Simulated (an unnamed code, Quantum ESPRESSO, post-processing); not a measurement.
# Thickness dependence of 1T-CaF2, part 3 of 7

What does each added layer of 1T-CaF2 bring in screening, and what does it do to the gap?

Quantum ESPRESSO 7.5; plane-wave DFT, LDA, GBRV ultrasoft pseudopotentials; geometry by the unnamed code with PAW datasets.

So far. Step 3 (SCF with pw.x, 1 layer: no field): The run needed 12 iterations to bring the estimated error under 1e-09 Ry; the largest force on any atom, held or free, is 0.49 eV/Å. Step 6 (Electrostatic potential, 1 layer): The slope in the vacuum is 0.100 eV/Å for an applied 0.10 V/Å, as it should be.

### 7. Band structure, 1 layer: no field

The density is frozen and the levels are solved along a path.

n1.f0.bands.in

```
&control
  prefix = 'n1.f0.bands'
  outdir = './out'
  pseudo_dir = './pseudo'
  calculation = 'bands'
  tefield = .true.
  dipfield = .true.
/
&system
  ibrav = 0
  nat = 3
  ntyp = 2
  ecutwfc = 40
  ecutrho = 200
  occupations = 'smearing'
  smearing = 'fd'
  degauss = 0.004
  edir = 3
  emaxpos = 0.97
  eopreg = 0.04
  eamp = 0.0
  nbnd = 16
/
&electrons
  conv_thr = 1e-07
  mixing_beta = 0.4
  electron_maxstep = 120
  mixing_mode = 'local-TF'
/
ATOMIC_SPECIES
  F   18.9984  f_lda_v1.4.uspp.F.UPF
  Ca  40.0780  ca_lda_v1.uspp.F.UPF
CELL_PARAMETERS angstrom
  3.60698204679805 0.00000000000000 0.00000000000000
  -1.80349102339902 3.12373808352150 -0.00000000000000
  0.00000000000000 -0.00000000000000 18.83794522950000
ATOMIC_POSITIONS crystal
  F   0.666666666667 0.333333333333 0.449188265228
  Ca  -0.000000000000 -0.000000000000 0.499999992395
  F   0.333333333333 0.666666666667 0.550811742377
K_POINTS crystal_b
4
  0.0000000000 0.0000000000 0.0000000000 12
  0.5000000000 0.0000000000 0.0000000000 12
  0.3333333333 0.3333333333 0.0000000000 12
  0.0000000000 0.0000000000 0.0000000000 1
```

Started as:

```console
$ cp -r out/n1.f0.save out/n1.f0.bands.save
$ cp out/n1.f0.xml out/n1.f0.bands.xml
$ OMP_NUM_THREADS=1 mpirun -n 4 pw.x -nk 4 -in n1.f0.bands.in > n1.f0.bands.out
```

What it wrote:

```text
[banner, memory and clock lines left out]
Program PWSCF v.7.5 starts

          URL

     Presently no symmetry can be used with electric field

     Atomic positions and unit cell read from directory:
     ./out/n1.f0.bands.save/

     G-vector sticks info

     bravais-lattice index     =            0
     lattice parameter (alat)  =       6.8162  a.u.
     unit-cell volume          =    1432.3486 (a.u.)^3
     number of atoms/cell      =            3
     number of atomic types    =            2
     number of electrons       =        24.00
     number of Kohn-Sham states=           16
     kinetic-energy cutoff     =      40.0000  Ry
     charge density cutoff     =     200.0000  Ry
     Exchange-correlation= SLA  PZ   NOGX NOGC
                           (   1   1   0   0   0   0   0)

     celldm(1)=   6.816208  celldm(2)=   0.000000  celldm(3)=   0.000000
     celldm(4)=   0.000000  celldm(5)=   0.000000  celldm(6)=   0.000000

     crystal axes: (cart. coord. in units of alat)
               a(1) = (   1.000000   0.000000   0.000000 )
               a(2) = (  -0.500000   0.866025  -0.000000 )
               a(3) = (   0.000000  -0.000000   5.222633 )

     reciprocal axes: (cart. coord. in units 2 pi/alat)
               b(1) = (  1.000000  0.577350  0.000000 )
               b(2) = ( -0.000000  1.154701  0.000000 )
               b(3) = ( -0.000000  0.000000  0.191474 )

     PseudoPot. # 1 for F  read from file:
     ./pseudo/f_lda_v1.4.uspp.F.UPF
     Pseudo is Ultrasoft, Zval =  7.0
     Generated by new atomic code, or converted to UPF format
     Using radial grid of  799 points,  4 beta functions with:
                l(1) =   0
                l(2) =   0
                l(3) =   1
                l(4) =   1
     Q(r) pseudized with  8 coefficients,  rinner =    0.950   0.950   0.950

     PseudoPot. # 2 for Ca read from file:
     ./pseudo/ca_lda_v1.uspp.F.UPF
     Pseudo is Ultrasoft + core correction, Zval = 10.0
     Generated by new atomic code, or converted to UPF format
     Using radial grid of  845 points,  6 beta functions with:
                l(1) =   0
                l(2) =   0
                l(3) =   1
                l(4) =   1
                l(5) =   2
                l(6) =   2
     Q(r) pseudized with  8 coefficients,  rinner =    1.500   1.500   1.500
                                                       1.500   1.500

     atomic species   valence    mass     pseudopotential
     F                 7.00    18.99840     F ( 1.00)
     Ca               10.00    40.07800     Ca( 1.00)

     No symmetry found

   Cartesian axes

     site n.     atom                  positions (alat units)
         1        F      tau(   1) = (   0.5000000   0.2886751   2.3459457  )
         2        Ca     tau(   2) = (   0.0000000  -0.0000000   2.6113167  )
         3        F      tau(   3) = (  -0.0000000   0.5773503   2.8766879  )

     number of k points=    37  Fermi-Dirac smearing, width (Ry)=  0.0040
                       cart. coord. in units 2pi/alat
        k(    1) = (   0.0000000   0.0000000   0.0000000), wk =   0.0540541
        k(    2) = (   0.0416667   0.0240563   0.0000000), wk =   0.0540541
        k(    3) = (   0.0833333   0.0481125   0.0000000), wk =   0.0540541
        k(    4) = (   0.1250000   0.0721688   0.0000000), wk =   0.0540541
        k(    5) = (   0.1666667   0.0962250   0.0000000), wk =   0.0540541
        k(    6) = (   0.2083333   0.1202813   0.0000000), wk =   0.0540541
        k(    7) = (   0.2500000   0.1443376   0.0000000), wk =   0.0540541
        k(    8) = (   0.2916667   0.1683938   0.0000000), wk =   0.0540541
        k(    9) = (   0.3333333   0.1924501   0.0000000), wk =   0.0540541
        k(   10) = (   0.3750000   0.2165064   0.0000000), wk =   0.0540541
        k(   11) = (   0.4166667   0.2405626   0.0000000), wk =   0.0540541
        k(   12) = (   0.4583333   0.2646189   0.0000000), wk =   0.0540541
        k(   13) = (   0.5000000   0.2886751   0.0000000), wk =   0.0540541
        k(   14) = (   0.4861111   0.3127314   0.0000000), wk =   0.0540541
        k(   15) = (   0.4722222   0.3367877   0.0000000), wk =   0.0540541
        k(   16) = (   0.4583333   0.3608439   0.0000000), wk =   0.0540541
        k(   17) = (   0.4444444   0.3849002   0.0000000), wk =   0.0540541
        k(   18) = (   0.4305556   0.4089564   0.0000000), wk =   0.0540541
        k(   19) = (   0.4166667   0.4330127   0.0000000), wk =   0.0540541
        k(   20) = (   0.4027778   0.4570690   0.0000000), wk =   0.0540541
        k(   21) = (   0.3888889   0.4811252   0.0000000), wk =   0.0540541
        k(   22) = (   0.3750000   0.5051815   0.0000000), wk =   0.0540541
        k(   23) = (   0.3611111   0.5292377   0.0000000), wk =   0.0540541
        k(   24) = (   0.3472222   0.5532940   0.0000000), wk =   0.0540541
        k(   25) = (   0.3333333   0.5773503   0.0000000), wk =   0.0540541
        k(   26) = (   0.3055556   0.5292377   0.0000000), wk =   0.0540541
        k(   27) = (   0.2777778   0.4811252   0.0000000), wk =   0.0540541
        k(   28) = (   0.2500000   0.4330127   0.0000000), wk =   0.0540541
        k(   29) = (   0.2222222   0.3849002   0.0000000), wk =   0.0540541
        k(   30) = (   0.1944444   0.3367877   0.0000000), wk =   0.0540541
        k(   31) = (   0.1666667   0.2886751   0.0000000), wk =   0.0540541
        k(   32) = (   0.1388889   0.2405626   0.0000000), wk =   0.0540541
        k(   33) = (   0.1111111   0.1924501   0.0000000), wk =   0.0540541
        k(   34) = (   0.0833333   0.1443376   0.0000000), wk =   0.0540541
        k(   35) = (   0.0555556   0.0962250   0.0000000), wk =   0.0540541
        k(   36) = (   0.0277778   0.0481125   0.0000000), wk =   0.0540541
        k(   37) = (   0.0000000   0.0000000   0.0000000), wk =   0.0540541

     Dense  grid:    68537 G-vectors     FFT dimensions: (  32,  32, 162)

     Smooth grid:    48989 G-vectors     FFT dimensions: (  27,  27, 144)

     The potential is recalculated from file :
     ./out/n1.f0.bands.save/charge-density

     negative rho (up, down):  2.499E-04 0.000E+00

     Adding external electric field

     Computed dipole along edir(3) :
        Dipole                0.0000 Ry au,          0.0000 Debye
        Dipole field          0.0000 Ry au,

        Potential amp.       -0.0000 Ry
        Total length         34.1746 bohr

     Starting wfcs are   18 randomized atomic wfcs

     Band Structure Calculation
     Davidson diagonalization with overlap

     ethr =  4.17E-10,  avg # of iterations = 34.4

     End of band structure calculation

          k = 0.0000 0.0000 0.0000 (  6083 PWs)   bands (ev):

   -42.3139 -25.8373 -25.7202 -23.4478 -23.4478 -23.0919  -8.2097  -8.2097
    -8.0434  -7.0518  -7.0414  -7.0414   0.1898   1.4953   2.1087   2.3993

          k = 0.0417 0.0241 0.0000 (  6071 PWs)   bands (ev):

   -42.3131 -25.8334 -25.7344 -23.4494 -23.4333 -23.0990  -8.2081  -8.2023
    -8.0406  -7.0578  -7.0469  -7.0429   0.2265   1.5103   2.1358   2.3794

          k = 0.0833 0.0481 0.0000 (  6084 PWs)   bands (ev):

   -42.3106 -25.8227 -25.7740 -23.4541 -23.3925 -23.1191  -8.2029  -8.1803
    -8.0335  -7.1020  -7.0631  -7.0195   0.3339   1.5530   2.2167   2.3323

          k = 0.1250 0.0722 0.0000 (  6092 PWs)   bands (ev):

   -42.3067 -25.8421 -25.7974 -23.4616 -23.3357 -23.1463  -8.1933  -8.1448
    -8.0264  -7.1641  -7.0893  -6.9858   0.5034   1.6158   2.2853   2.3509

          k = 0.1667 0.0962 0.0000 (  6090 PWs)   bands (ev):

   -42.3015 -25.9168 -25.7732 -23.4713 -23.2931 -23.1555  -8.1804  -8.0978
    -8.0244  -7.2282  -7.1239  -6.9483   0.7224   1.6809   2.2710   2.5359

          k = 0.2083 0.1203 0.0000 (  6134 PWs)   bands (ev):

   -42.2955 -26.0003 -25.7418 -23.4826 -23.3119 -23.1042  -8.1731  -8.0414
    -8.0272  -7.2765  -7.1656  -6.9143   0.9745   1.7222   2.3217   2.7091

          k = 0.2500 0.1443 0.0000 (  6120 PWs)   bands (ev):

   -42.2891 -26.0847 -25.7065 -23.4946 -23.3652 -23.0225  -8.1941  -8.0166
    -7.9781  -7.2967  -7.2125  -6.8900   1.2401   1.7290   2.4426   2.8225

          k = 0.2917 0.1684 0.0000 (  6128 PWs)   bands (ev):

   -42.2826 -26.1645 -25.6694 -23.5066 -23.4270 -22.9385  -8.2521  -7.9799
    -7.9107  -7.2881  -7.2631  -6.8802   1.4920   1.7180   2.5986   2.9392

          k = 0.3333 0.1925 0.0000 (  6138 PWs)   bands (ev):

   -42.2766 -26.2351 -25.6332 -23.5177 -23.4880 -22.8619  -8.3281  -7.9269
    -7.8418  -7.3159  -7.2586  -6.8870   1.6471   1.7594   2.7607   3.0512

          k = 0.3750 0.2165 0.0000 (  6140 PWs)   bands (ev):

   -42.2714 -26.2934 -25.6005 -23.5424 -23.5272 -22.7978  -8.4029  -7.8691
    -7.7740  -7.3697  -7.2177  -6.9096   1.6431   1.8990   2.9424   3.1503

          k = 0.4167 0.2406 0.0000 (  6140 PWs)   bands (ev):

   -42.2674 -26.3367 -25.5744 -23.5853 -23.5345 -22.7498  -8.4639  -7.8165
    -7.7101  -7.4227  -7.1729  -6.9441   1.6246   1.9925   3.1464   3.2283

          k = 0.4583 0.2646 0.0000 (  6136 PWs)   bands (ev):

   -42.2649 -26.3634 -25.5575 -23.6128 -23.5391 -22.7201  -8.5034  -7.7792
    -7.6555  -7.4702  -7.1312  -6.9822   1.6111   2.0389   3.2783   3.3256

          k = 0.5000 0.2887 0.0000 (  6130 PWs)   bands (ev):

   -42.2641 -26.3724 -25.5517 -23.6223 -23.5407 -22.7101  -8.5169  -7.7656
    -7.6294  -7.4939  -7.1099  -7.0029   1.6062   2.0526   3.2956   3.4007

          k = 0.4861 0.3127 0.0000 (  6142 PWs)   bands (ev):

   -42.2640 -26.3697 -25.5578 -23.6220 -23.5347 -22.7133  -8.5125  -7.7763
    -7.6168  -7.5009  -7.1086  -7.0036   1.6122   2.0526   3.2734   3.4053

          k = 0.4722 0.3368 0.0000 (  6138 PWs)   bands (ev):

   -42.2637 -26.3619 -25.5758 -23.6213 -23.5172 -22.7229  -8.4993  -7.8005
    -7.5864  -7.5212  -7.1049  -7.0058   1.6300   2.0526   3.2121   3.4191

          k = 0.4583 0.3608 0.0000 (  6124 PWs)   bands (ev):

   -42.2633 -26.3490 -25.6047 -23.6201 -23.4892 -22.7386  -8.4777  -7.8287
    -7.5531  -7.5478  -7.1002  -7.0095   1.6591   2.0527   3.1234   3.4416

          k = 0.4444 0.3849 0.0000 (  6142 PWs)   bands (ev):

   -42.2627 -26.3311 -25.6427 -23.6185 -23.4524 -22.7601  -8.4484  -7.8567
    -7.5946  -7.5056  -7.0956  -7.0152   1.6986   2.0527   3.0191   3.4721

          k = 0.4306 0.4090 0.0000 (  6134 PWs)   bands (ev):

   -42.2620 -26.3085 -25.6879 -23.6165 -23.4086 -22.7870  -8.4122  -7.8825
    -7.6432  -7.4616  -7.0922  -7.0229   1.7474   2.0528   2.9081   3.5096

          k = 0.4167 0.4330 0.0000 (  6141 PWs)   bands (ev):

   -42.2612 -26.2814 -25.7383 -23.6144 -23.3599 -22.8187  -8.3701  -7.9054
    -7.6970  -7.4166  -7.0908  -7.0331   1.8040   2.0529   2.7964   3.5527

          k = 0.4028 0.4571 0.0000 (  6139 PWs)   bands (ev):

   -42.2604 -26.2503 -25.7920 -23.6122 -23.3082 -22.8544  -8.3236  -7.9248
    -7.7536  -7.3714  -7.0917  -7.0460   1.8669   2.0532   2.6878   3.6000

          k = 0.3889 0.4811 0.0000 (  6125 PWs)   bands (ev):

   -42.2596 -26.2154 -25.8470 -23.6100 -23.2553 -22.8933  -8.2743  -7.9405
    -7.8109  -7.3263  -7.0951  -7.0618   1.9340   2.0545   2.5845   3.6494

          k = 0.3750 0.5052 0.0000 (  6127 PWs)   bands (ev):

   -42.2589 -26.1775 -25.9018 -23.6080 -23.2029 -22.9345  -8.2246  -7.9526
    -7.8665  -7.2818  -7.1010  -7.0805   2.0000   2.0606   2.4876   3.6991

          k = 0.3611 0.5292 0.0000 (  6143 PWs)   bands (ev):

   -42.2584 -26.1370 -25.9549 -23.6064 -23.1523 -22.9770  -8.1780  -7.9612
    -7.9167  -7.2383  -7.1095  -7.1018   2.0372   2.0976   2.3978   3.7469

          k = 0.3472 0.5533 0.0000 (  6145 PWs)   bands (ev):

   -42.2580 -26.0946 -26.0050 -23.6054 -23.1049 -23.0197  -8.1412  -7.9665
    -7.9549  -7.1976  -7.1240  -7.1202   2.0434   2.1663   2.3150   3.7905

          k = 0.3333 0.5774 0.0000 (  6141 PWs)   bands (ev):

   -42.2579 -26.0511 -26.0511 -23.6050 -23.0615 -23.0615  -8.1265  -7.9690
    -7.9690  -7.1733  -7.1330  -7.1330   2.0443   2.2391   2.2391   3.8278

          k = 0.3056 0.5292 0.0000 (  6131 PWs)   bands (ev):

   -42.2585 -26.1279 -25.9641 -23.6065 -23.1381 -22.9906  -8.1623  -7.9684
    -7.9281  -7.2179  -7.1632  -7.0660   2.0411   2.1064   2.3785   3.7602

          k = 0.2778 0.4811 0.0000 (  6105 PWs)   bands (ev):

   -42.2605 -26.1801 -25.8831 -23.6099 -23.1992 -22.9445  -8.2049  -7.9664
    -7.8779  -7.2716  -7.1967  -6.9948   1.9970   2.0268   2.4972   3.6737

          k = 0.2500 0.4330 0.0000 (  6127 PWs)   bands (ev):

   -42.2641 -26.2046 -25.8156 -23.6113 -23.2410 -22.9264  -8.2213  -7.9721
    -7.8543  -7.3108  -7.2307  -6.9351   1.9094   1.9865   2.5849   3.5282

          k = 0.2222 0.3849 0.0000 (  6127 PWs)   bands (ev):

   -42.2692 -26.2005 -25.7676 -23.6046 -23.2640 -22.9367  -8.2072  -7.9930
    -7.8621  -7.3242  -7.2624  -6.8912   1.8434   1.8950   2.6388   3.2892

          k = 0.1944 0.3368 0.0000 (  6113 PWs)   bands (ev):

   -42.2756 -26.1692 -25.7419 -23.5857 -23.2705 -22.9744  -8.1676  -8.0297
    -7.8964  -7.3088  -7.2888  -6.8670   1.7262   1.7987   2.6661   2.9876

          k = 0.1667 0.2887 0.0000 (  6111 PWs)   bands (ev):

   -42.2829 -26.1137 -25.7373 -23.5559 -23.2625 -23.0358  -8.1143  -8.0750
    -7.9484  -7.3033  -7.2708  -6.8647   1.4781   1.7723   2.6757   2.6926

          k = 0.1389 0.2406 0.0000 (  6111 PWs)   bands (ev):

   -42.2905 -26.0394 -25.7493 -23.5219 -23.2405 -23.1154  -8.1199  -8.0645
    -8.0091  -7.2947  -7.2199  -6.8834   1.1809   1.7529   2.4553   2.6642

          k = 0.1111 0.1925 0.0000 (  6095 PWs)   bands (ev):

   -42.2979 -25.9540 -25.7710 -23.4920 -23.2063 -23.2055  -8.1572  -8.0709
    -8.0334  -7.2546  -7.1657  -6.9189   0.8762   1.7165   2.3136   2.6166

          k = 0.0833 0.1443 0.0000 (  6073 PWs)   bands (ev):

   -42.3044 -25.8673 -25.7956 -23.4705 -23.2959 -23.1657  -8.1838  -8.1267
    -8.0252  -7.1885  -7.1159  -6.9636   0.5999   1.6480   2.2801   2.4305

          k = 0.0556 0.0962 0.0000 (  6071 PWs)   bands (ev):

   -42.3095 -25.8174 -25.7914 -23.4571 -23.3744 -23.1279  -8.1998  -8.1712
    -8.0311  -7.1165  -7.0763  -7.0073   0.3802   1.5709   2.2525   2.3181

          k = 0.0278 0.0481 0.0000 (  6071 PWs)   bands (ev):

   -42.3128 -25.8321 -25.7390 -23.4500 -23.4285 -23.1014  -8.2075  -8.1998
    -8.0397  -7.0617  -7.0514  -7.0388   0.2387   1.5152   2.1448   2.3734

          k = 0.0000 0.0000 0.0000 (  6083 PWs)   bands (ev):

   -42.3139 -25.8373 -25.7202 -23.4478 -23.4478 -23.0919  -8.2097  -8.2097
    -8.0434  -7.0518  -7.0414  -7.0414   0.1898   1.4953   2.1087   2.3993

     XML data file, pseudopotentials, collected wavefunctions

```

Read from the output:

- dipole along the normal: 0 e·Å
- valence top, on the run's zero: -6.865 eV
- conduction bottom, on the run's zero: 0.1898 eV
- gap by band count: 7.054 eV

Band numbers count within the set of bands kept for display. The electronic bands at the labelled points (eV, zero at the highest filled level of the SCF mesh; v1 is the highest filled band, c1 the lowest empty one):

```
point     v4     v3     v2     v1
    Γ  -1.18  -0.19  -0.18  -0.18
    M  -0.76  -0.63  -0.25  -0.14
    K  -1.10  -0.31  -0.27  -0.27
    Γ  -1.18  -0.19  -0.18  -0.18
```

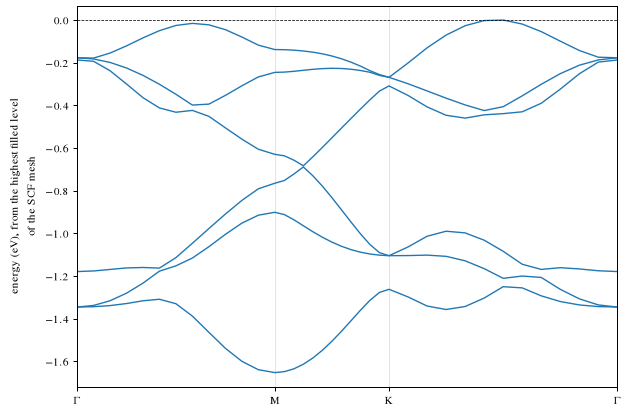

Electronic bands along the path.

### 8. Polarisability from the dipole between 0 and 0.1 V/A, 1 layer

This step gave:

| Property | Result |
| --- | --- |
| change of slope in the vacuum | 0.10000 eV/Å |
| polarisability a cell | 1.871 Å³ |
| sheet polarisability 4πα/A | 2.086 Å |

Table of change of the potential energy, second field less first by z:

| z (Å) | change of the potential energy, second field less first (eV) |
| --- | --- |
| 0 | -0.418 |
| 1 | -0.737 |
| 2 | -0.637 |
| 3 | -0.537 |
| 4 | -0.437 |
| 5 | -0.337 |
| 6 | -0.237 |
| 7 | -0.140 |
| 8 | -0.0610 |
| 9 | -0.0147 |
| 10 | 0.0206 |
| 11 | 0.0712 |
| 12 | 0.156 |
| 13 | 0.254 |
| 14 | 0.354 |
| 15 | 0.454 |
| 16 | 0.554 |
| 17 | 0.654 |
| 18 | 0.754 |

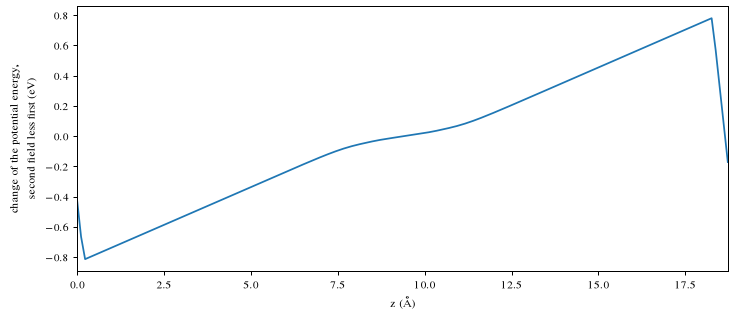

Change of the potential energy, second field less first against z.

[end of part 3 of 7]

[Logs are printed without paths, hosts, clocks, repeated set-up lines and the standing remarks that a program may print on its own settings, such as how far it seeks lower states.]

[Hosts, paths, dates, database ids (printed as entryN), source tags and the programs' standing remarks are cut or masked in the printed files.]

[Maps of the electrostatic potential energy from the unnamed code leave out the sawtooth potential of an applied field or a dipole correction, so their vacuum need not be flat; planar profiles and work functions include it.]
